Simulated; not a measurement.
# Anchor groups on (CH=CH)4 between Au (111), adatom

How much does the anchor group change the conductance?

Set-up. Plane waves with PAW datasets, PBE, no spin-orbit coupling. The bridge and the tips are relaxed, the rest of the electrodes held; T(E) comes from matching to semi-infinite leads, and G is the program's own average at 300 K. Faces are 3×3 cells of 47 to 74 metal atoms in all. The error column is the largest term of the program's estimate.

What came out:

| ends | G (G₀) | error term of G (%) |
| --- | --- | --- |
| amine ends | 0.056 | 36 |
| isocyanide ends | 0.083 | 54 |
| nitrile ends | 0.12 | 186 |
| direct metal-carbon ends | 0.12 | 55 |
| thiolate ends | 0.68 | 54 |

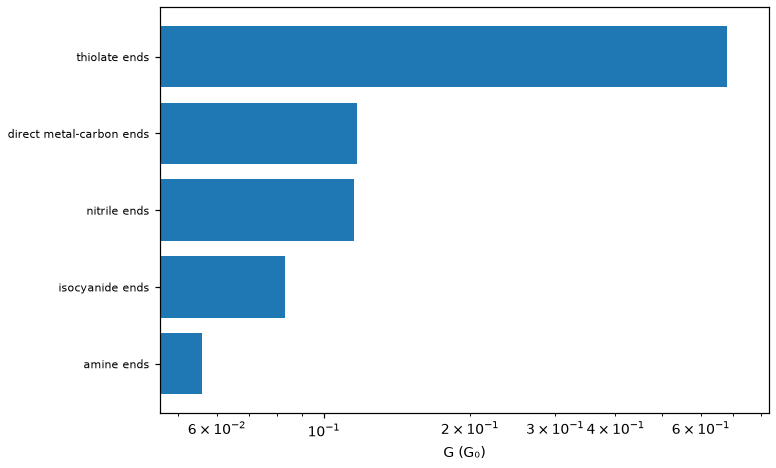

Conductance, on a logarithmic axis.

What this shows: The conductance runs from 0.056 G₀ (amine ends) to 0.68 G₀ (thiolate ends), a factor of 12.

**Limits.** One built geometry a row, whose anchor torsions and contact lengths can move G severalfold; rows with an error term over 50 % are rough, and junctions over 400 %, saturated chains with a gauche kink, phenylene ethynylenes twisted by over 30°, acetylide ends, chain electrodes and runs without the program's own G are left out. Semilocal functionals put frontier levels too near the Fermi level, so values are too high as a rule, most of all where a resonance reaches the Fermi level. No row is spin-polarised. Runs on some systems are kept out of this data set and are not in the table, so it may lack members of the series.

Wall times in the study that this comes from, which may hold more runs than are used here (SCF, transmission and DOS, PBE, k-mesh 4×4×1, cutoff 420 eV), all on 1 × NVIDIA GB200 (shared by up to 2 runs) with 16 threads of Arm Neoverse V2, shared host:

| formula | atoms | wall time |
| --- | --- | --- |
| H6Au37C4N | 96 | 3.6 min |
| H4Au37C5N | 94 | 3.4 min |
| H8Au47C10N2 | 67 | 3.7 min |
| H4Au37C4 | 90 | 2.9 min |
| H4Au37C4S | 92 | 2.9 min |
